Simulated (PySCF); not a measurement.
# Property calculation, with input and output: CH$_{5}$BOZn

CH$_{5}$BOZn, SMILES CO[BH][ZnH], computed with HF/6-31G*, RHF (PySCF 2.14.0).

The geometry comes from this level: GFN2-xTB.

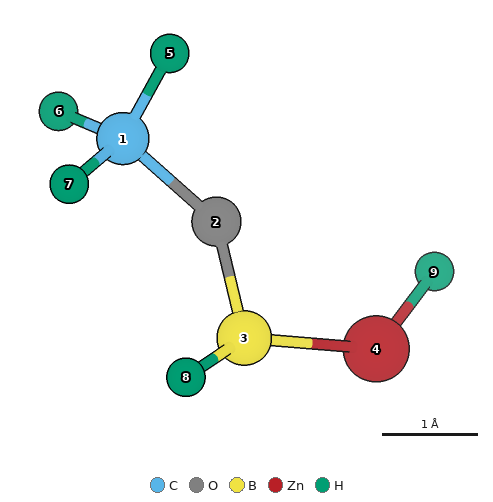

Figure 1. The input geometry (ball-and-stick view, seen at a tilt; atoms are numbered from 1 in the order of the input). Sticks mark near contacts. Bond lengths as drawn: B–H 1.19 Å, B–O 1.34 Å, B–Zn 2.01 Å, C–H 1.09 Å, C–O 1.42 Å and H–Zn 1.58 Å.

The input (run.py):
```python
import numpy
from pyscf import gto, scf, lo

system = gto.M(
    atom='''
C     -1.321882     1.560781     1.546665
O      0.289317     0.103992    -0.018311
B     -0.365246    -1.979469    -1.304950
Zn     3.211816    -2.129495    -2.552963
H     -0.618791     1.474950     3.484560
H     -1.273127     3.520787     0.904045
H     -3.260685     0.851189     1.479863
H     -2.481872    -2.699058    -1.156531
H      5.820470    -0.703658    -2.382378
''',
    spin=0,
    charge=0,
    max_memory=1860,
    unit='bohr',
    basis='6-31g*',
    verbose=3,
)

mf = scf.RHF(system)
mf.conv_tol = 0.0001
mf.kernel()

energy = mf.e_tot
print('E(%s) = %.9f' % ('HF', energy))
mf.analyze()
quad = mf.quad_moment()
occ = mf.mo_coeff[:, mf.mo_occ > 0]
iaos = lo.vec_lowdin(lo.iao.iao(system, occ), mf.get_ovlp())
c = iaos.T @ mf.get_ovlp() @ occ
pop_iao, q_iao = scf.hf.mulliken_pop(lo.iao.reference_mol(system), (c * mf.mo_occ[mf.mo_occ > 0]) @ c.T, numpy.eye(c.shape[0]), verbose=0)
print('IAO charges', numpy.round(q_iao, 4))
```

Hardware: 1 thread of Arm Neoverse V2, 24 GiB of memory available, shared host.

Run as:
```bash
OMP_NUM_THREADS=1 python run.py
```

What the program printed:
```
converged SCF energy = -1917.77584593799
E(HF) = -1917.775845938
**** MO energy ****
MO #1   energy= -353.287344854903  occ= 2
MO #2   energy= -44.3673247941167  occ= 2
MO #3   energy= -38.9347277929795  occ= 2
MO #4   energy= -38.9346999774981  occ= 2
MO #5   energy= -38.9321826798925  occ= 2
MO #6   energy= -20.5874048016322  occ= 2
MO #7   energy= -11.2851561543921  occ= 2
MO #8   energy= -7.59912729786575  occ= 2
MO #9   energy= -5.62705190528562  occ= 2
MO #10  energy= -3.83331398130884  occ= 2
MO #11  energy= -3.83232437648408  occ= 2
MO #12  energy= -3.8288689691506   occ= 2
MO #13  energy= -1.39212509848918  occ= 2
MO #14  energy= -0.961189799734377 occ= 2
MO #15  energy= -0.762689121741215 occ= 2
MO #16  energy= -0.759605284231349 occ= 2
MO #17  energy= -0.757453742747627 occ= 2
MO #18  energy= -0.752185548772722 occ= 2
MO #19  energy= -0.751919669470494 occ= 2
MO #20  energy= -0.723057355848318 occ= 2
MO #21  energy= -0.655557462494525 occ= 2
MO #22  energy= -0.64395602402818  occ= 2
MO #23  energy= -0.56107832236793  occ= 2
MO #24  energy= -0.504810350098582 occ= 2
MO #25  energy= -0.486012191221651 occ= 2
MO #26  energy= -0.407549889195026 occ= 2
MO #27  energy= -0.319507639738972 occ= 2
MO #28  energy= 0.0624591283970366 occ= 0
MO #29  energy= 0.0803614986106442 occ= 0
MO #30  energy= 0.163072263662787  occ= 0
MO #31  energy= 0.178496865719203  occ= 0
MO #32  energy= 0.188235061241138  occ= 0
MO #33  energy= 0.255999726456996  occ= 0
MO #34  energy= 0.271219949273114  occ= 0
MO #35  energy= 0.309090537972314  occ= 0
MO #36  energy= 0.312612413402204  occ= 0
MO #37  energy= 0.315783148226306  occ= 0
MO #38  energy= 0.344837101691282  occ= 0
MO #39  energy= 0.375338829871678  occ= 0
MO #40  energy= 0.38521453330526   occ= 0
MO #41  energy= 0.488026946305358  occ= 0
MO #42  energy= 0.605267585376636  occ= 0
MO #43  energy= 0.658418591644384  occ= 0
MO #44  energy= 0.712798090160543  occ= 0
MO #45  energy= 0.782857998633065  occ= 0
MO #46  energy= 0.803669518151529  occ= 0
MO #47  energy= 0.814702518232327  occ= 0
MO #48  energy= 0.906233629632628  occ= 0
MO #49  energy= 0.942048150142213  occ= 0
MO #50  energy= 1.10718575283809   occ= 0
MO #51  energy= 1.1151175973497    occ= 0
MO #52  energy= 1.19176508563818   occ= 0
MO #53  energy= 1.20911005165548   occ= 0
MO #54  energy= 1.24140402622388   occ= 0
MO #55  energy= 1.26322395833734   occ= 0
MO #56  energy= 1.28352407579724   occ= 0
MO #57  energy= 1.41528480888177   occ= 0
MO #58  energy= 1.47642721429337   occ= 0
MO #59  energy= 1.49636883161193   occ= 0
MO #60  energy= 1.52570058227702   occ= 0
MO #61  energy= 1.60886565822661   occ= 0
MO #62  energy= 1.85680673343528   occ= 0
MO #63  energy= 1.89774988220174   occ= 0
MO #64  energy= 1.9848168294627    occ= 0
MO #65  energy= 2.10687056730547   occ= 0
MO #66  energy= 2.18265512613206   occ= 0
MO #67  energy= 2.32716786255357   occ= 0
MO #68  energy= 2.40492270765864   occ= 0
MO #69  energy= 2.48793239247233   occ= 0
MO #70  energy= 2.50402024295602   occ= 0
MO #71  energy= 2.52944571020406   occ= 0
MO #72  energy= 2.54550941517271   occ= 0
MO #73  energy= 2.58309298127544   occ= 0
MO #74  energy= 2.62531735537391   occ= 0
MO #75  energy= 2.63595112944649   occ= 0
MO #76  energy= 2.65454614074664   occ= 0
MO #77  energy= 2.67173360979225   occ= 0
MO #78  energy= 2.67410011064747   occ= 0
MO #79  energy= 2.68684172948      occ= 0
MO #80  energy= 2.70397340981672   occ= 0
MO #81  energy= 2.77882092606496   occ= 0
MO #82  energy= 2.78219956667587   occ= 0
MO #83  energy= 2.89212894011889   occ= 0
MO #84  energy= 3.01813307145255   occ= 0
MO #85  energy= 3.27234944407514   occ= 0
MO #86  energy= 3.32035984352269   occ= 0
 ** Mulliken atomic charges  **
charge of    0C =     -0.02177
charge of    1O =     -0.45319
charge of    2B =     -0.25954
charge of    3Zn =      0.98967
charge of    4H =      0.09978
charge of    5H =      0.10088
charge of    6H =      0.09271
charge of    7H =     -0.03704
charge of    8H =     -0.51150
Dipole moment(X, Y, Z, Debye): -1.99927,  0.11461,  0.74481
Traceless quadrupole moment (Debye*A):

IAO charges [-0.1213 -0.4883 -0.292   1.1606  0.1331  0.1347  0.1206 -0.0557 -0.5916]
```

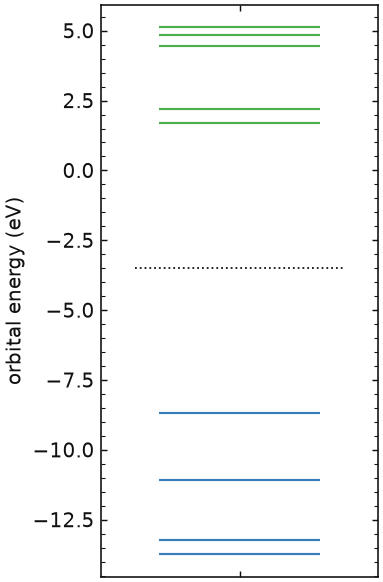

Figure 2. Orbital energies near the frontier; the dotted line parts filled from empty levels, and levels within 0.02 eV of each other stand side by side. Highest filled −8.69 eV, lowest empty 1.70 eV, 10.39 eV apart.

Results in brief:

| quantity | value |
| --- | --- |
| outcome | converged |
| total energy | −1917.775846 hartree |
| basis functions | 86 |
| HOMO | −8.69 eV |
| LUMO | 1.70 eV |
| dipole moment | 2.14 D |
| wall time | 1.8 s |
| peak memory | 0.17 GiB |
